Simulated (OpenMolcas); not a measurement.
# CCSD(T)/def2-SVPD (core potential) run of RbLi (SMILES [Li][Rb])

What is the vertical singlet–triplet gap of RbLi at CCSD(T)/def2-SVPD (core potential)? 

Program for the calculation: OpenMolcas 26.06.

1 further run of the same task is left out (set aside as unsound or not needed).

**1. The structure to begin with**

The species is RbLi (2 atoms), meant as a singlet with charge 0. SMILES: `[Li][Rb]`. The shape comes from GFN2-xTB, which is rough for such elements, and wasn't checked as a minimum.

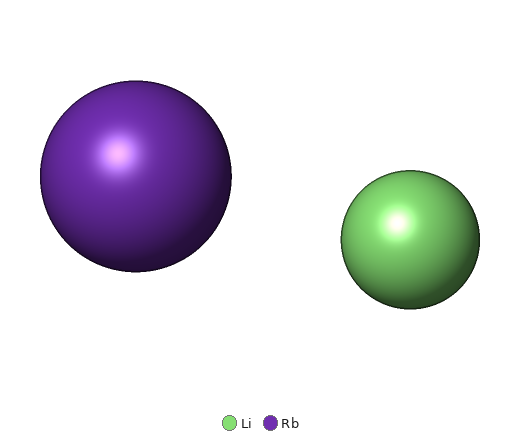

Viewed from a chosen angle; lithium green, rubidium purple.

**2. The energy at CCSD(T)/def2-SVPD (core potential)**

Input file struct.xyz:

```xyz
2

Li     0.000000     0.000000     0.000000
Rb     0.000000     0.000000     3.150370
```

Input file job.input:

```
* LiRb CCSD(T)

&gateway
  baslib=$CurrDir
  coord=struct.xyz
  basis=def2-SVPD
  group=NoSym

&seward

&scf
  prorbitals=0

&rasscf
  fileorb=$Project.ScfOrb
  spin=1
  nactel=0 0 0
  inactive=6
  ras2=0
  outorbitals=Canonical
  orblisting=Nothing

&motra
  jobiph
  frozen=0

&ccsdt
  cct
  triples=2
  iterations=50
  extrapolation=5 4
```

The basis set def2-SVPD is read from a file made from the Basis Set Exchange's data (not shown).

Launch:

```
$ export MOLCAS_MEM=1860
$ pymolcas job.input > job.log
```

What it wrote, shortened:

```text
--- Start Module: gateway ---
[...]
--- Stop Module: gateway /rc=_RC_ALL_IS_WELL_ ---
[...]
      Basis functions           39
[...]
       Convergence after   8 Iterations
[...]
::    Total SCF energy                                -31.2199616946
[...]
      Total spin, S                                     0.0000000000
[...]
      Number of active orbitals                  0
[...]
      Spin quantum number                      0.0
[...]
      Active orbitals                            0
[...]
      Number of CSFs                             1
[...]
      Number of root(s) required                 1
[...]
      Convergence after  4 iterations
[...]
      Natural orbitals and occupation numbers for root  1
      ************************************************************************************************************************
      *                                                    Final results                                                     *
      ************************************************************************************************************************
[...]
::    RASSCF root number  1 Total energy:    -31.21996169
[...]
      Total electronic charge=   12.000000
      Total            charge=   -0.000000
[...]
      Dipole Moment (debye):
      Origin of the operator (angstrom)=    0.0000    0.0000    2.9099
                   X=  4.0648E-15               Y= -3.4530E-15               Z=  4.2608E+00           Total=  4.2608E+00
      Quadrupole Moment (debye*angstrom):
[...]
--- Start Module: motra ---
[...]
      *** WARNING: Default frozen orbitals is overwritten by user input.
      *** Default values:   1
[...]
--- Stop Module: motra /rc=_RC_ALL_IS_WELL_ ---
--- Start Module: ccsdt ---
[...]
      Convergence after                    13  Iterations
      Total energy (diff) :     -31.30863092      -0.00000008
[...]
 METHOD                       : CCSD+T(CCSD)+<T3(1)WT1> = CCSD(T)
[...]
       CCSD     =       -31.3086309159480
[...]
--- Stop Module: ccsdt /rc=_RC_ALL_IS_WELL_ ---
[...]
```

It took 2.5 s on 1 thread of Arm Neoverse V2, shared host; peak memory 0.37 GiB.

**3. The triplet, same level**

struct.xyz is that of step 2.

Input file job.input:

```
&GATEWAY
BASLIB = $CurrDir
COORD = struct.xyz
BASIS = def2-SVPD
GROUP = NoSym
&SEWARD
&SCF
UHF
SPIN = 3
PRORBITALS = 0
&RASSCF
FILEORB = $Project.UnaOrb
SPIN = 3
NACTEL = 2 0 0
INACTIVE = 5
RAS2 = 2
OUTORBITALS = Canonical
ORBLISTING = Nothing
&MOTRA
JOBIPH
FROZEN = 0
&CCSDT
CCT
TRIPLES = 3
ITERATIONS = 50
EXTRAPOLATION = 5 4
```

The basis set def2-SVPD is read from a file made from the Basis Set Exchange's data (not shown).

Launch:

```
$ export MOLCAS_MEM=1860
$ pymolcas job.input > job.log
```

What it wrote, shortened:

```text
--- Start Module: gateway ---
[...]
--- Stop Module: gateway /rc=_RC_ALL_IS_WELL_ ---
[...]
      Basis functions           39
[...]
       Convergence after  18 Iterations
[...]
::    Total SCF energy                                -31.2052651587
[...]
      Total spin, S                                     1.0001248054
[...]
      Number of active orbitals                  2
[...]
      Spin quantum number                      1.0
[...]
      Active orbitals                            2
[...]
      Number of CSFs                             1
[...]
      Number of root(s) required                 1
[...]
      Convergence after  9 iterations
[...]
      printout of CI-coefficients larger than  0.05 for root  1
      energy=     -31.205131
      conf/sym  11     Coeff  Weight
             1  uu   1.00000 1.00000
      Natural orbitals and occupation numbers for root  1
      sym 1:   1.000000   1.000000
      ************************************************************************************************************************
      *                                                    Final results                                                     *
[...]
::    RASSCF root number  1 Total energy:    -31.20513084
[...]
      Total electronic charge=   12.000000
      Total            charge=   -0.000000
[...]
      Dipole Moment (debye):
      Origin of the operator (angstrom)=    0.0000    0.0000    2.9099
                   X= -1.3051E-10               Y=  2.3196E-11               Z=  6.4184E-02           Total=  6.4184E-02
      Quadrupole Moment (debye*angstrom):
[...]
--- Start Module: motra ---
[...]
      *** WARNING: Default frozen orbitals is overwritten by user input.
      *** Default values:   1
[...]
--- Stop Module: motra /rc=_RC_ALL_IS_WELL_ ---
--- Start Module: ccsdt ---
[...]
      Convergence after                    13  Iterations
      Total energy (diff) :     -31.27318065      -0.00000004
[...]
 METHOD                       : CCSD+T(CCSD)+<T3(1)WT1>+<T3(1)UT2> = CCSD(T)
[...]
       CCSD     =       -31.2731806516069
[...]
--- Stop Module: ccsdt /rc=_RC_ALL_IS_WELL_ ---
[...]
```

Wall time 3.3 s (1 thread of Arm Neoverse V2, shared host); peak memory 0.37 GiB.

**4. What came out**

At CCSD(T)/def2-SVPD (core potential):

```
                                        quantity         value
                           singlet: total energy  -31.31057 Eh
     singlet: dipole moment (mean-field density)        4.26 D
    singlet: HOMO energy (Hartree–Fock orbitals)      -4.12 eV
    singlet: LUMO energy (Hartree–Fock orbitals)      -0.02 eV
  singlet: HOMO–LUMO gap (Hartree–Fock orbitals)       4.10 eV
                     singlet: correlation energy     -90.6 mEh
                         singlet: (T) correction     -1.94 mEh
                           triplet: total energy  -31.27441 Eh
                         triplet: (T) correction     -1.23 mEh
vertical energy of the triplet above the singlet      0.984 eV
```

At this shape the triplet lies 0.98 eV (95.0 kJ/mol) above the singlet. The triples (singlet) make up 2.1 % of the correlation energy.
